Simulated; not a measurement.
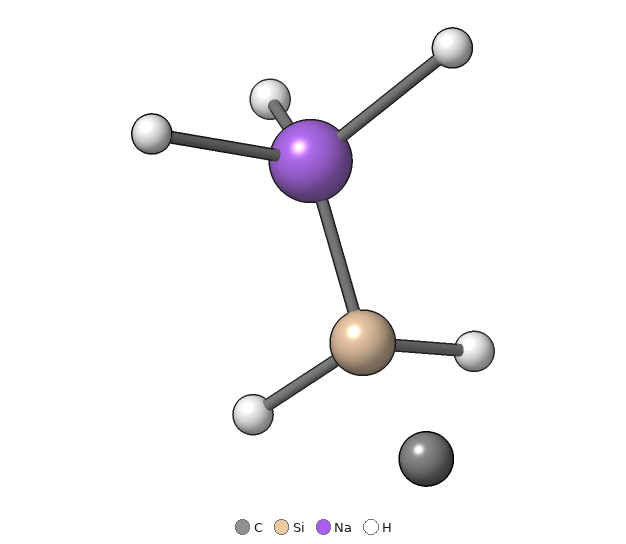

The structure as it stands in the input.

The calculation was set up as follows.

```yaml
crystal:
  periodic: [false, false, false]
  atoms:
    - {symbol: C, position_ang: [2.171724, -0.759104, 2.202698]}
    - {symbol: Si, position_ang: [0.528094, -0.657924, -0.018819]}
    - {symbol: Na, position_ang: [-0.736260, 0.764755, -0.152403]}
    - {symbol: H, position_ang: [-1.796220, 0.639375, -1.808200]}
    - {symbol: H, position_ang: [0.175257, 2.511161, -0.142179]}
    - {symbol: H, position_ang: [-1.982171, 0.736151, 1.373305]}
    - {symbol: H, position_ang: [1.303288, -0.609636, -1.311422]}
    - {symbol: H, position_ang: [-0.284376, -1.915893, -0.196271]}
basis:
  gaussian: {orbitals: def2-SVP}
hamiltonian: {xc: pbe, dispersion: d4}
relax: {f_tol: 0.03, max_steps: 250}
```

It was started with:

```sh
dft run in.yaml --threads 2 --pin off --events-out ev --progress --plain --max-ram 4352MiB
```

Result (its end):

```
mean field -13397.65386346 eV, -492.3546982263 hartree, gradient 2.2e-5 eV, S^2 0.000000; 1 other end points of the search recorded, 0 dependent functions left out
the calculation of the forces begins
reference -13397.65391274 eV, -492.3547000374 hartree; 18, 18 occupied and 54, 54 virtual orbitals, 819 factors
Total energy: -13397.79678895 eV, -492.3599506411 hartree
Atom 0 at     0.038718     0.751201     0.702403 Å, force    -0.002380    -0.001157     0.001816 eV/Å
Atom 1 at     0.133523    -0.573236    -0.582917 Å, force     0.007212    -0.002955    -0.006497 eV/Å
Atom 2 at    -2.128896     1.598405     0.672882 Å, force    -0.000915    -0.001725     0.002698 eV/Å
Atom 3 at    -0.267850    -0.044362    -1.950398 Å, force     0.002467     0.002108     0.003620 eV/Å
Atom 4 at     0.737246     1.591222     0.495333 Å, force    -0.001512    -0.001901    -0.005115 eV/Å
Atom 5 at     0.251795     0.360437     1.721257 Å, force    -0.000255     0.000640    -0.000824 eV/Å
Atom 6 at     1.462379    -1.280327    -0.826201 Å, force    -0.003651    -0.000380     0.002570 eV/Å
Atom 7 at    -0.847579    -1.694455    -0.285650 Å, force    -0.000967     0.005369     0.001732 eV/Å
Dipole moment:    -1.146424     0.773265     0.305126 e Å
```

The run behind this (8 atoms in its input) took 74 s of wall time on 2 threads of Arm Neoverse V1. The host was shared with other jobs. The program was a development build.
